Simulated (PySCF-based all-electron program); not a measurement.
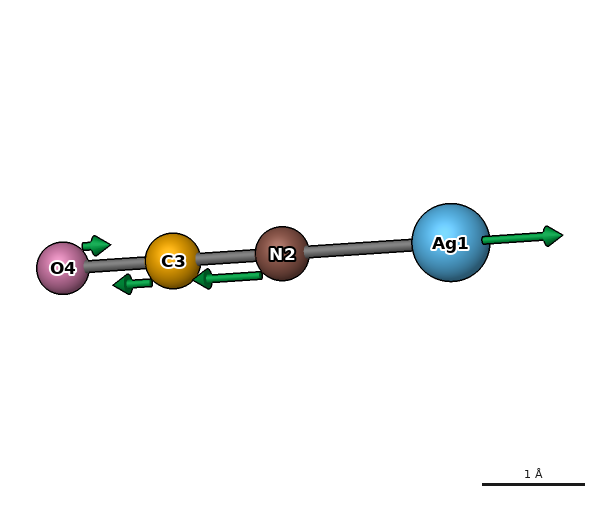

Arrows show the forces on the atoms, 0.3 Å of arrow for 1 eV/Å; forces under a tenth of the largest aren't drawn. Charge 0, singlet. Level of theory: PBE, all-electron, scalar-relativistic (Koelling-Harmon), large uncontracted Gaussian sets (PySCF-based all-electron program).

> On which atom is the force largest, and how large is it?

On Ag1: 2.95 eV/Å.

> Which bond do the forces act along most?

Ag1–N2, now 1.845 Å: the forces push its atoms apart, so a first step downhill lengthens it.

List the force components in the frame of the picture (x right, y up, z towards the viewer), in eV/Å.

```csv
atom,Fx,Fy,Fz
Ag1,2.66,0.18,1.26
N2,−2.29,−0.15,−1.09
C3,−1.30,−0.09,−0.62
O4,0.93,0.06,0.44
```
